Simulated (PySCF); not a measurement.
**Atomic calculation for S⁻**

- system: S⁻, configuration 1s2 2s2 2p6 3s2 3p5, multiplicity 2.
- method: unrestricted B97-3, aug-cc-pwCVDZ, non-relativistic, point nucleus (PySCF)

The program's output (extracts):
```
damping factor = 0
level_shift factor = 0
DIIS = <class 'pyscf.scf.diis.CDIIS'>
diis_start_cycle = 1
diis_space = 10
diis_damp = 0
SCF conv_tol = 1e-09
SCF conv_tol_grad = None
number electrons alpha = 9  beta = 8
XC functionals = HYB_GGA_XC_B97_3
    T. W. Keal and D. J. Tozer.,  J. Chem. Phys. 123, 121103 (2005)
cycle= 1 E= -398.142600541226  delta_E= -0.00446  |g|= 0.0186  |ddm|= 0.202
cycle= 2 E= -398.142623663976  delta_E= -2.31e-05  |g|= 0.0211  |ddm|= 0.0899
cycle= 3 E= -398.142880869084  delta_E= -0.000257  |g|= 0.00127  |ddm|= 0.0474
cycle= 4 E= -398.142882536582  delta_E= -1.67e-06  |g|= 0.000423  |ddm|= 0.00555
cycle= 5 E= -398.14288273956  delta_E= -2.03e-07  |g|= 5.14e-05  |ddm|= 0.00168
cycle= 6 E= -398.142882744773  delta_E= -5.21e-09  |g|= 9.81e-06  |ddm|= 0.000393
cycle= 7 E= -398.142882744869  delta_E= -9.61e-11  |g|= 5.53e-07  |ddm|= 4.81e-05
converged SCF energy = -398.142882744869  <S^2> = 0.75359191  2S+1 = 2.0035887
```

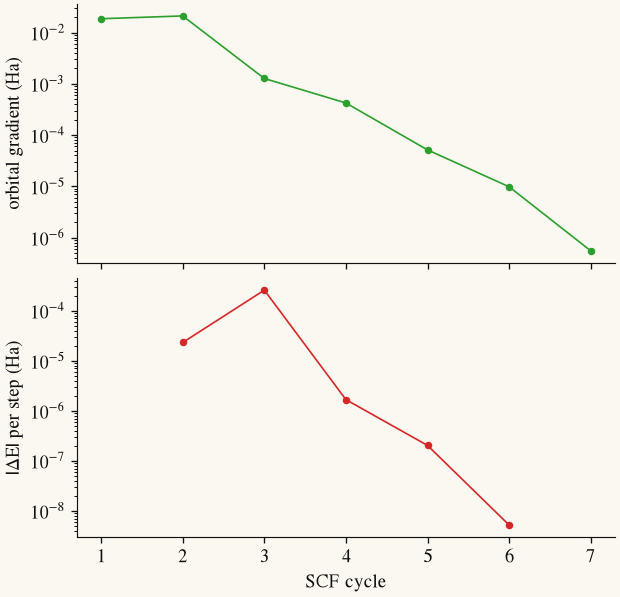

Figure 1. Convergence: orbital gradient and change of the energy from step to step (the smallest changes aren't drawn) against the SCF cycle. The residual falls almost steadily, with no more than small rises or pauses. It goes from 0.019 to 5.5×10⁻⁷ in 7 steps.

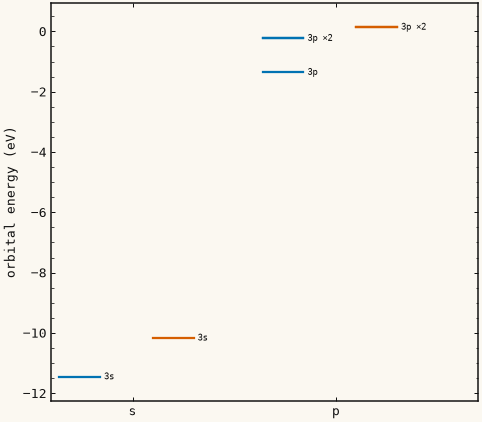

Figure 2. Orbital energies of the mean field, from the top down to −11.5 eV, by angular momentum, α spin at the left of each column and β at the right; ×n counts the orbitals under one label. The highest filled orbital is 3p β at 0.134 eV, the lowest empty one p β at 2.51 eV. A filled level above zero isn't a property of the atom (see the remarks).

Input:
```python
from pyscf import gto, scf, dft, mp, cc
import basis_set_exchange as bse
mol = gto.M(atom="S 0 0 0", charge=-1, spin=1, symmetry="D2h",
            basis=gto.basis.parse(bse.get_basis("aug-cc-pwCVDZ", elements=["S"], fmt="nwchem")))
mf = dft.UKS(mol, xc="HYB_GGA_XC_B97_3")
mf.irrep_nelec = {'Ag': (3, 3), 'B1u': (2, 2), 'B2u': (2, 2), 'B3u': (2, 1)}
mf.kernel()
```

The script is an equivalent of what the driver set up; the driver started from orbitals of its own, so the log can be shorter than this script's would be, and it computed the properties (radii, ⟨L²⟩, response) afterwards. It held the occupations shell by shell, which the script's counts by irreducible representation don't always enforce.

Results in brief:

| quantity | value |
| --- | --- |
| outcome | converged; a filled orbital lies above zero |
| total energy | −398.142883 hartree |
| kinetic energy | 397.233424 hartree |
| ⟨S²⟩ | 0.754 |
| ⟨L²⟩ | 2.02 |
| SCF iterations | 7 |
| hardware | 1 CPU thread, shared host |
| CPU time | 0.77 s (integrals apart) |

Remarks:

The highest filled orbital (3p, 0.134 eV) lies above zero. That is common for anions, where the functional's self-interaction leaves the outer electrons unbound; only the finite basis holds them, so such levels depend on it.
